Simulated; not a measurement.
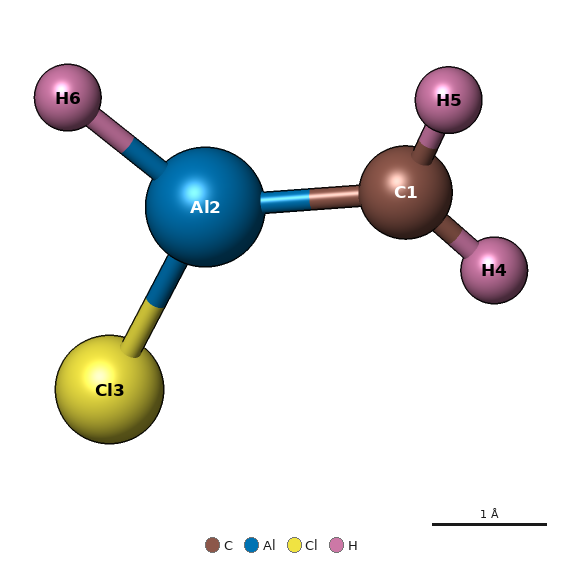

Charge −1, singlet. The computed structure is the end point of a PBE0-D4/def2-TZVPD optimisation. No frequency run is at hand to confirm it as a minimum.

List the bonds and their lengths.

| bond | length (Å) |
| --- | --- |
| C1–Al2 | 1.821 |
| C1–H4 | 1.090 |
| C1–H5 | 1.092 |
| Al2–Cl3 | 2.202 |
| Al2–H6 | 1.610 |

The PBE0-D4/def2-TZVPD relaxation behind this (6 atoms in its input) took 40 s (wall time) on 2 threads of Arm Neoverse V1. The host was shared, and the program was a development build.
